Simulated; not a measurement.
# Atoms in AgF

AgF (space group I4̄2m, No. 121), with a = 5.485 Å and c = 8.533 Å. Cell and atoms were relaxed with PBEsol.

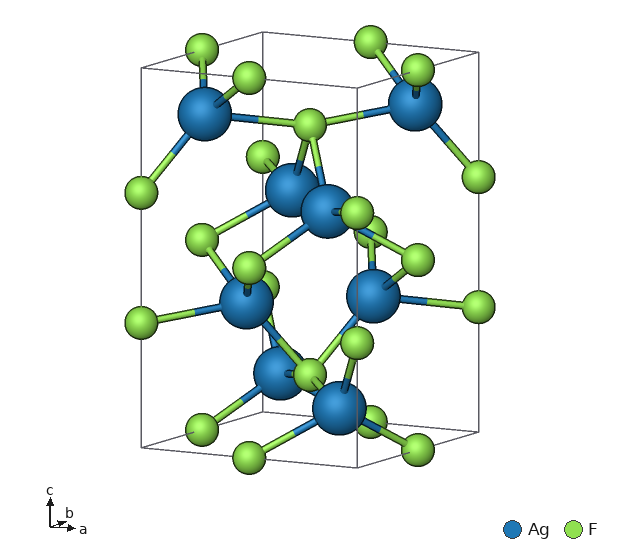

The frame is the conventional cell.

## Exercises

1. How many F atoms surround each Ag, and how far away?
2. And seen from F: to which atoms is it bound?
3. Which formula do these two numbers give?

## Answers

1. Four F, three at 2.24–2.28 Å and one at 2.45 Å.
2. To four Ag.
3. Each Ag has 4 bonds to F and each F has 4 to Ag, so there is 4/4 = 1 F for each Ag: AgF.

This arrangement was built for the calculation; it isn't taken from a measured crystal.

Cost of the run (cell relaxation, PBEsol, AgF, 8 atoms, k-mesh 8×8×8, cutoff 420 eV): 5.3 min of wall time on 4 threads of Arm Neoverse V2, shared host.
